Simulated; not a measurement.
# Al4Si3: a trial structure relaxed

Where does this trial cell of Al4Si3 go when cell and atoms are let free?

Program: an electronic-structure code. Level of theory: DFT PBE, scalar-relativistic, plane waves, PAW. These are calculated values, not measurements.

## Step 1: Starting point

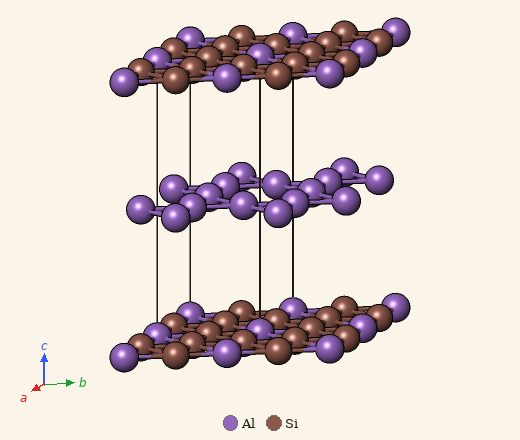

Start, viewed slightly off an axis; aluminium purple, silicon brown. 2×2×1 cells are drawn. Atoms on the faces are drawn again on the opposite ones.

Coordinates:

```cif
data_structure
_symmetry_space_group_name_H-M 'P 1'
_symmetry_Int_Tables_number 1
_cell_length_a 3.7835
_cell_length_b 3.7835
_cell_length_c 10.1520
_cell_angle_alpha 90.000
_cell_angle_beta 90.000
_cell_angle_gamma 120.000
_cell_volume 125.85
loop_
_atom_site_label
_atom_site_type_symbol
_atom_site_fract_x
_atom_site_fract_y
_atom_site_fract_z
_atom_site_occupancy
Al1 Al 0.00000 0.00000 0.00000 1
Al2 Al 0.50000 0.00000 0.50000 1
Al3 Al 0.00000 0.50000 0.50000 1
Al4 Al 0.50000 0.50000 0.50000 1
Si1 Si 0.50000 0.00000 0.00000 1
Si2 Si 0.00000 0.50000 0.00000 1
Si3 Si 0.50000 0.50000 0.00000 1
```

Recipe of the guess: random cell by space group and Wyckoff sites (P6/mmm, No. 191). Lengths come from tabulated atomic sizes and are only a guess.

## Step 2: A first look at the guess

input.yaml

```yaml
crystal:
  lattice:
    - [3.78346624, 0.0, 0.0]
    - [-1.89173312, 3.27657788, 0.0]
    - [0.0, 0.0, 10.15200603]
  atoms:
    - { symbol: Al, position: [0.0, 0.0, 0.0] }
    - { symbol: Al, position: [0.5, 0.0, 0.5] }
    - { symbol: Al, position: [0.0, 0.5, 0.5] }
    - { symbol: Al, position: [0.5, 0.5, 0.5] }
    - { symbol: Si, position: [0.5, 0.0, 0.0] }
    - { symbol: Si, position: [0.0, 0.5, 0.0] }
    - { symbol: Si, position: [0.5, 0.5, 0.0] }
basis:
  ecutwfc: 420
kpoints:
  mp_grid: { grid: [6, 6, 2] }
hamiltonian:
  xc: pbe
scf:
  occupations: { method: gaussian, width: 0.1 }
  lower_state_search: "off"
output:
  forces: true
  stress: true
  eigenvalues: true
```

The run is started by

```console
$ dft run input.yaml --threads 1 --pin off --max-ram 2048MiB --backend cpu --events-out ev --progress --plain --runs-dir out
```

Output (excerpt; [...] marks lines left out):

```text
Warning: RAYON_NUM_THREADS=1 ignored (pool sized by the plan → 1); use --threads N
[...]
Pseudopotentials: kind: paw
Pseudopotential: Al, paw, valence charge 3, recommended cutoff 420 eV (normal), Al.paw
Pseudopotential: Si, paw, valence charge 4, recommended cutoff 420 eV (normal), Si.paw
Functional definition: PBE
[...]
Crystal: 7 atoms, lattice volume = 125.853 Å³
Basis set: ecut = 420 eV, 2469 PW (Γ), exchange–correlation on 54×54×144 points (8 copies of the dense FFT grid, shifted against one another)
Bands: 19, of which v1, the nominal top of the filled ones, is band 12 counted from 1 (11 counted from 0)
Symmetry: 24 space group operations
Space group: P6/mmm (ITA 191), of the structure as read, at distance tolerance 5.0e-5 Å
[...]
  atom   2  Al     0.00000000     0.00000000     0.00000000
  atom   3  Al     0.00000000     0.00000000     0.00000000
  atom   4  Al     0.00000000     0.00000000     0.00000000
  atom   5  Si     0.00000000     0.00000000     0.00000000
  atom   6  Si     0.00000000     0.00000000     0.00000000
  atom   7  Si     0.00000000    -0.00000000     0.00000000
[...]
--- Stress (GPa, compression-positive) ---
      208.237124       0.000000      -0.000000
        0.000000     208.237124      -0.000000
       -0.000000      -0.000000      -0.544940
  P = ⅓ Tr σ = 138.6431 GPa (1386.431 kbar)
--- Band table (eV; the first three rows and the last of 14) ---
  k-point 0: bands = ["-10.9732", "-5.2356", "-1.7657", "-1.0895", "0.0248", "0.0248", "2.1963", "2.8866", "2.8866", "3.4203", "5.0419", "6.8521", "7.2496", "7.2496", "8.2056", "9.5886", "9.5886", "9.9793", "10.4474"]
[...]
```

Run time: 3.8 s. Hardware: 1 thread of Intel Xeon Platinum 8259CL at 2.50GHz (Skylake/Cascade Lake), shared host; peak memory 0.41 GiB.

Read-out: pressure 138.6 GPa, largest force 0.00 eV/Å, gap on this mesh none (metal). A cheap, loose relaxation comes first.

(Part 1 of 3 ends here.)
